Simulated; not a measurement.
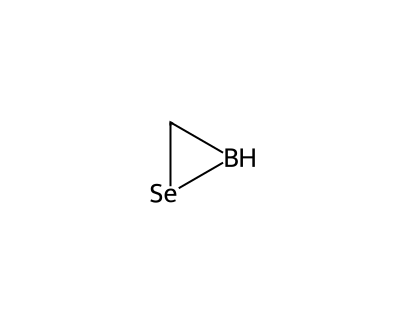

Structural formula above. The computed structure is the end point of a PBE0-D4/def2-TZVP optimisation. No frequency run is at hand to confirm it as a minimum.

What does the molecule look like in three dimensions?

Formula CH3BSe. Its SMILES string is `B1C[Se]1`. Independent rings (smallest set): 1 of 3 members. Among its groups: B–H bond. This geometry has Cs symmetry.

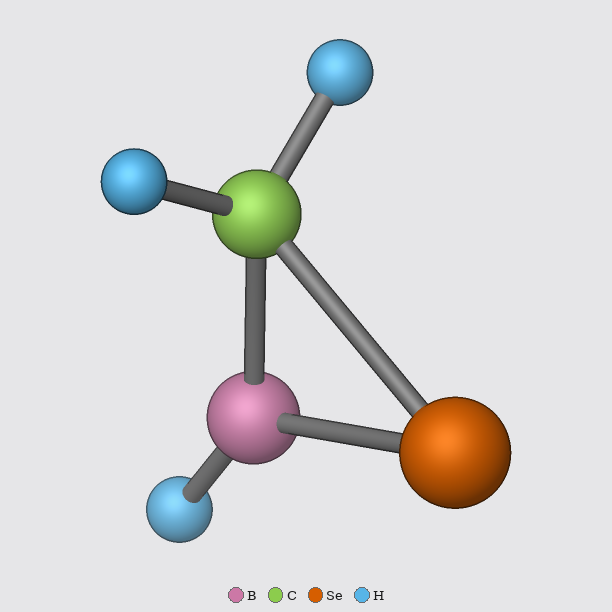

Cost: the PBE0-D4/def2-TZVP relaxation behind this (6 atoms in its input) took 17 s on 2 threads of Arm Neoverse V2. The host was shared with other jobs. The program was a development build.
